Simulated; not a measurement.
# Calculations on BSiNH8O

Part 1: Relaxation

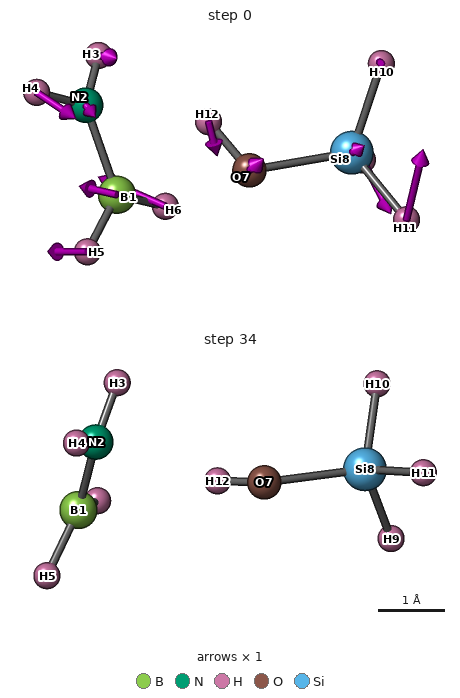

The structure of BSiNH₈O before (top) and after (bottom) a relaxation, at one scale. The purple arrows give the displacements, at their true length.

A ball-and-stick model, seen at a tilt.

The run was meant to prepare an end point of a later path (reaction) calculation, from a guessed geometry; whether the relaxed structure still is that end point isn't judged here.

The calculation used RKS B3LYP/6-31G* in the program.

Input
```yaml
crystal:
  periodic: [false, false, false]
  atoms:
    - { symbol: B, position_ang: [0.177455, -0.32706, 0.292735] }
    - { symbol: "N", position_ang: [0.186478, -0.510206, 1.75858] }
    - { symbol: H, position_ang: [-0.617195, -0.855171, 2.267763] }
    - { symbol: H, position_ang: [1.04798, -0.556551, 2.28735] }
    - { symbol: H, position_ang: [1.220084, -0.12796, -0.249964] }
    - { symbol: H, position_ang: [-0.855664, -0.483732, -0.283097] }
    - { symbol: O, position_ang: [-0.338926, 2.224865, 0.566605] }
    - { symbol: Si, position_ang: [-1.82843, 2.935695, 0.321772] }
    - { symbol: H, position_ang: [-2.840874, 1.970732, -0.194644] }
    - { symbol: H, position_ang: [-2.372036, 3.495315, 1.594439] }
    - { symbol: H, position_ang: [-1.632501, 4.014435, -0.67696] }
    - { symbol: H, position_ang: [-0.257172, 1.671337, 1.379921] }
basis:
  gaussian: { orbitals: "6-31G*" }
hamiltonian:
  xc: b3lyp
relax:
  f_tol: 0.03
  max_steps: 50
```

Run as
```bash
dft run input.yaml --threads 1 --pin off --max-ram 2048MiB --backend cpu --events-out ev --progress --plain --runs-dir out
```

**Describe what moved and what it gained.**

The energy falls by 5.13 kcal/mol in 30 accepted moves (34 points after the start). The largest force component goes from 2.2 to 0.027 eV/Å. The line search rejected the trial steps at points 17, 23, 29, 30 of the run, counted from 0. The forces were under the threshold at step 12 (counted from 0), but the run went on from there. H6 moves most after the best rigid fit: 1.34 Å. By element the largest moves are H 1.34 Å, B 0.77 Å, O 0.40 Å, N 0.31 Å, Si 0.30 Å. Near-neighbour distances that change, for instance: B1–N2 1.477 → 1.402 Å, O7–H12 0.987 → 0.974 Å, O7–Si8 1.668 → 1.661 Å.

Limits of the set-up: the start holds two separate molecules, 2.3 Å apart at their closest, whose relative position is a soft coordinate and is computed without a dispersion correction.

Part 2: Relaxation

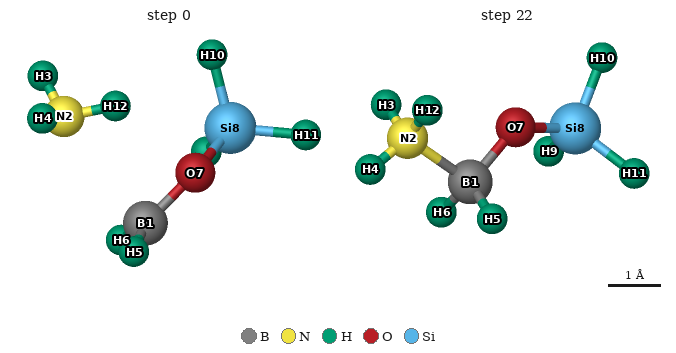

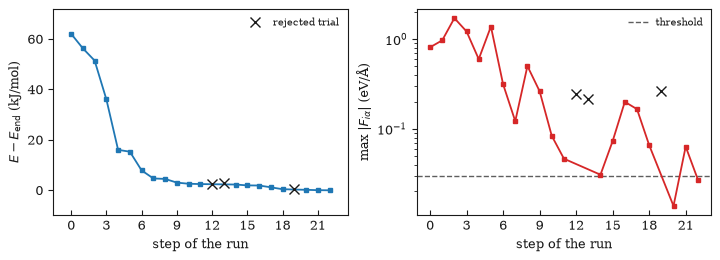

First and last geometry of a relaxation of BSiNH₈O, with the history of the run. Style: ball-and-stick. Shown at a tilt.

The run was meant to prepare an end point of a later path (reaction) calculation, from a guessed geometry; whether the relaxed structure still is that end point isn't judged here.

Computed with an electronic-structure code, RKS B3LYP/6-31G*.

The input:
```yaml
crystal:
  periodic: [false, false, false]
  atoms:
    - { symbol: B, position_ang: [-0.063881, 0.437274, -0.419583] }
    - { symbol: "N", position_ang: [0.008989, -0.088571, 2.272078] }
    - { symbol: H, position_ang: [-0.706777, -0.188214, 2.990819] }
    - { symbol: H, position_ang: [0.892858, -0.393181, 2.678727] }
    - { symbol: H, position_ang: [1.077102, 0.105058, -0.512076] }
    - { symbol: H, position_ang: [-0.978254, -0.232509, -0.805815] }
    - { symbol: O, position_ang: [-0.298048, 1.728646, 0.035109] }
    - { symbol: Si, position_ang: [-1.724552, 2.586903, 0.154051] }
    - { symbol: H, position_ang: [-2.865342, 1.833972, -0.431285] }
    - { symbol: H, position_ang: [-1.994299, 2.859276, 1.59279] }
    - { symbol: H, position_ang: [-1.557846, 3.879066, -0.555184] }
    - { symbol: H, position_ang: [0.099248, 0.923978, 2.06487] }
basis:
  gaussian: { orbitals: "6-31G*" }
hamiltonian:
  xc: b3lyp
relax:
  f_tol: 0.03
  max_steps: 50
output:
  orbitals: {}
```

Command:
```bash
dft run input.yaml --threads 1 --pin off --max-ram 2048MiB --backend cpu --events-out ev --progress --plain --runs-dir out
```

Question: What do the curves and the structures tell?

Answer: It converged. The energy falls by 62.1 kJ/mol in 19 accepted moves (22 points after the start). Largest force component: 0.82 eV/Å at the start, 0.027 eV/Å at the end. The line search rejected the trial steps at points 12, 13, 19 of the run, counted from 0. The forces were under the threshold at step 20 (counted from 0), but the run went on from there. The largest move after the best rigid fit is that of H10, 1.14 Å. By element the largest moves are H 1.14 Å, O 0.99 Å, B 0.87 Å, N 0.47 Å, Si 0.22 Å. Some distances before and after: B1–N2 2.744 → 1.673 Å, B1–O7 1.389 → 1.451 Å, O7–Si8 1.669 → 1.639 Å, B1–H5 1.192 → 1.217 Å. New bonds form, among them: B1–N2 (2.74 → 1.67 Å). Among the angles between lasting bonds that change: H5–B1–H6 123.4° → 114.0°, O7–Si8–H11 108.5° → 113.1°, H6–B1–O7 119.8° → 115.7°. Among other motions, groups turn about O7–Si8 by about 60°.

Limits of the set-up: the start holds two separate molecules, 2.2 Å apart at their closest, whose relative position is a soft coordinate and is computed without a dispersion correction.

Part 3: Path

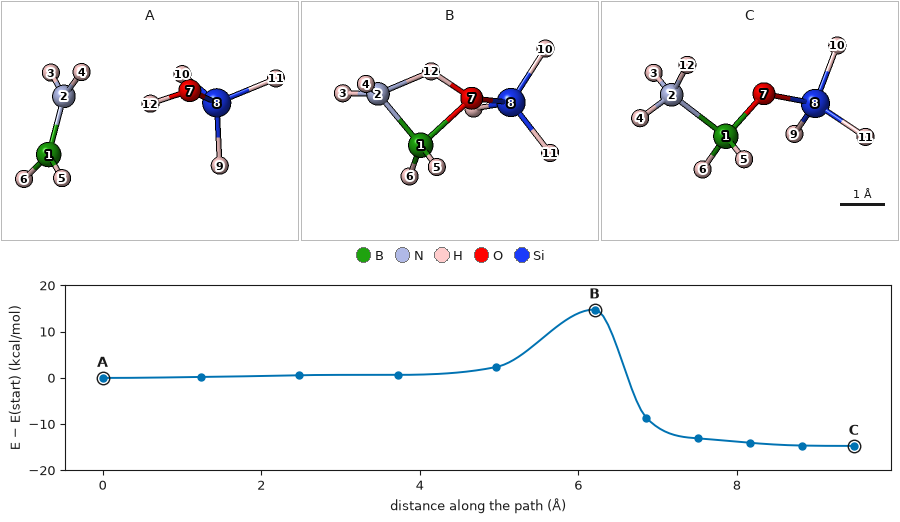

A nudged-elastic-band calculation for BSiNH8O. Images are numbered from 0 (start) to 10 (end). Frames A to C are images 0, 5, 10. The picture is a ball-and-stick view, seen at a tilt.

Level of theory: RKS B3LYP/6-31G*. Settings: 9 movable images; climbing image; force threshold 0.05 eV/Å; iteration limit 37; starting path through a guess of the saddle point.

Describe the mechanism and the energy profile.

Answer. Breaking: O7–H12 (0.97 → 1.14 at the top → 2.62 Å). Forming: B1–O7 (3.72 → 1.68 at the top → 1.45 Å), N2–H12 (2.12 → 1.42 at the top → 1.02 Å). Forward barrier 14.8 kcal/mol, backward barrier 29.5 kcal/mol, with image 5 at the top; the reaction energy is −14.7 kcal/mol. The band is converged. At the top, the vibrational analysis gives one imaginary mode (1089i cm⁻¹), as a transition state must have.

The run took 17 min on 1 thread of Arm Neoverse V2, with other jobs on the host, peak memory 0.16 GiB.
